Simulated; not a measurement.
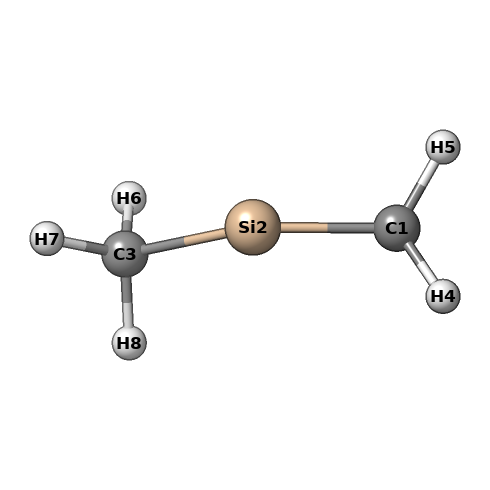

Numbered structure. State: charge +1, singlet. The computed structure is the end point of a PBE-D4/def2-SVP optimisation. No frequency run is at hand to confirm it as a minimum.

Give the bond lengths.

| bond | length (Å) |
| --- | --- |
| C1–Si2 | 1.714 |
| C1–H4 | 1.110 |
| C1–H5 | 1.110 |
| Si2–C3 | 1.843 |
| C3–H6 | 1.114 |
| C3–H7 | 1.107 |
| C3–H8 | 1.114 |

The run behind this (8 atoms in its input) needed 10 s of wall time on 2 threads of Arm Neoverse V2. The host was shared, and the program was a development build.
